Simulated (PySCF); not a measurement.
**C$_{4}$H$_{6}$B$_{2}$F$_{2}$O$_{2}$ (SMILES OB(O)CC#CCB(F)F): density, localisation and related maps**

```xyz
16

O     3.1430    0.9291   -0.2262
B     1.9759    0.3679    0.3214
O     1.4905    1.0465    1.3584
C     1.3308   -1.0674   -0.1265
C    -0.1397   -1.1063    0.1367
C    -1.3283   -0.9180    0.0823
C    -2.8010   -0.7346    0.1750
B    -3.1244    0.4100    1.2385
F    -2.1647    1.0256    1.8386
F    -4.3607    0.7457    1.6155
H     3.5539    1.5446    0.3827
H     0.6511    0.7865    1.6808
H     1.6625   -1.2263   -1.1146
H     1.9612   -1.7853    0.3864
H    -3.2667   -1.7131    0.4547
H    -3.2451   -0.4706   -0.8337
```

Geometry: GFN2-xTB, MD frame at 250 fs, 300 K.

Method: PBE0/pcSseg-1, SCF density, gas phase, non-relativistic (PySCF).

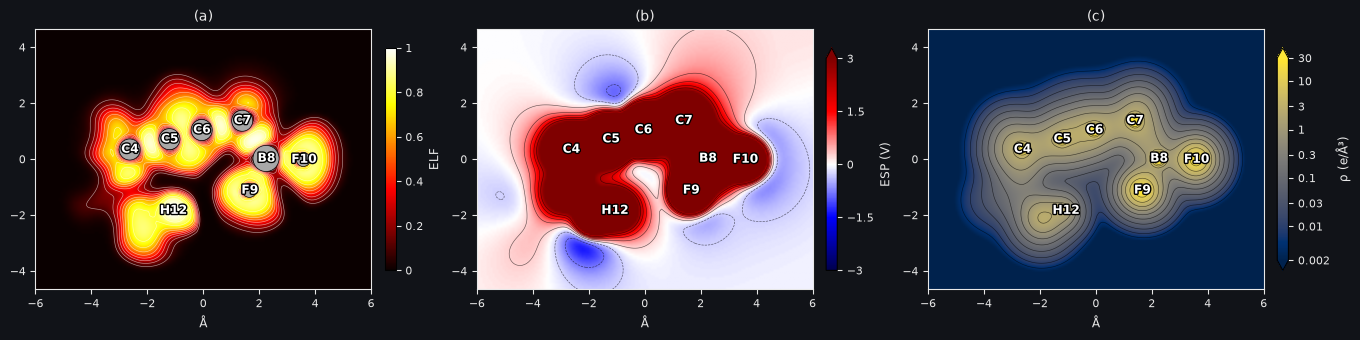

Figure 1. (a) electron localisation function; (b) molecular electrostatic potential; (c) electron density on the plane of atoms C6, C7 and B8. Grey discs cover the atomic cores in the ELF map.

> Read the bonding off the picture.

Atoms in the plane: C, B, F and H.
C–C (1.20 Å): the density is about 2.7 e/Å³ at the midpoint; the ELF peaks at about 0.85 between the atoms (a short, multiple covalent bond).
B–F (1.29 Å): the density is about 2.4 e/Å³ at the midpoint; the ELF peaks at about 0.85 between the atoms; a polar covalent bond.
C–B (1.60 Å): ρ at the midpoint is about 1.4 e/Å³; the ELF peaks at about 1 between the atoms (localised, covalent bonding).
B–F (1.34 Å): ρ at the midpoint is about 2.2 e/Å³; the ELF peaks at about 0.85 between the atoms, as expected for a polar covalent bond.
The ELF also peaks beside O3, F9 and F10, away from the bonds: lone-pair regions.
In this plane, outside the dense part of the molecule, the potential is most negative (−1.3 V) near O3, which lies off the plane.

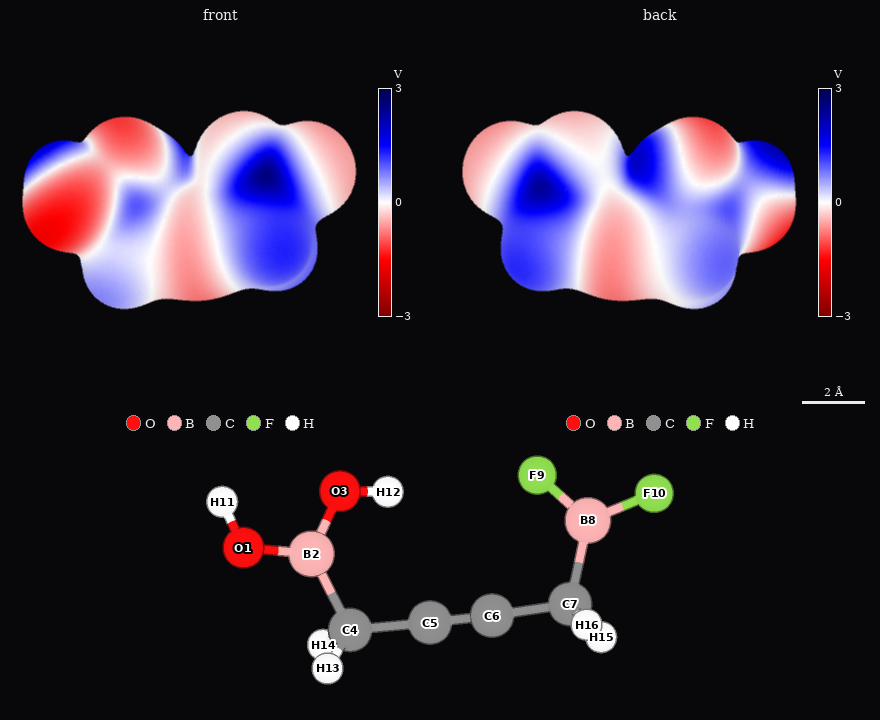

Figure 2. The molecular electrostatic potential painted on the density surface at 0.002 e/bohr³, seen from the front and from behind; red is negative and blue positive. The bare structure is drawn below in the same view.

> Describe the electrostatic potential map.

The most negative region (about −1.5 V) lies over O1, the most positive (about +2.3 V) over B8. O1 is a likely acceptor of a hydrogen bond.

> What dipole moment does the calculation give?

Its dipole moment is 1.27 D.

Run time: the PBE0/pcSseg-1 NMR shielding run behind this (16 atoms in its input) needed 38 s on one thread of Intel Xeon Platinum 8488C, with a peak memory of 0.87 GiB. The host was shared with other jobs, which can slow a run.
